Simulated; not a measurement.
# 1T-PtTe₂ 4 layers: how its atoms lie

1T-PtTe₂ 4 layers; a = 4.034 Å in the plane. This is the relaxed structure, by PBE with D3(BJ) dispersion.

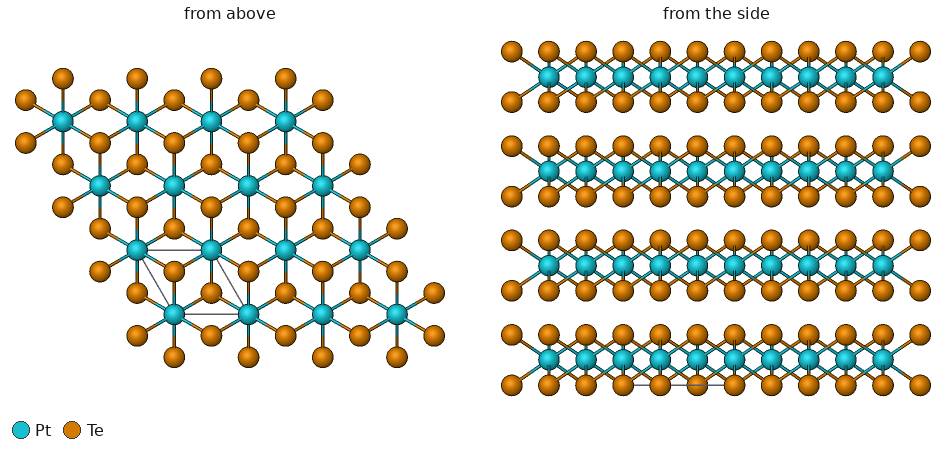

Four layers lie on one another. The gap between them, from the highest nuclei of one to the lowest of the next, measures 2.38 or 2.40 Å, and no bonds cross it. The closest atoms on its two sides are 3.34 Å apart. Each Pt has six Te neighbours, 2.69–2.71 Å away, at the corners of a distorted octahedron. Seen from above, the upper and lower neighbours of Pt show at different places, turned by about 60°, which tells the octahedron from a prism.

Measured cost: 6.4 min on 4 threads of Intel Xeon Platinum 8488C (Sapphire Rapids), shared host (cell relaxation, PBE-D3(BJ), Te2Pt, 12 atoms, k-mesh 12×12×1, cutoff 420 eV).
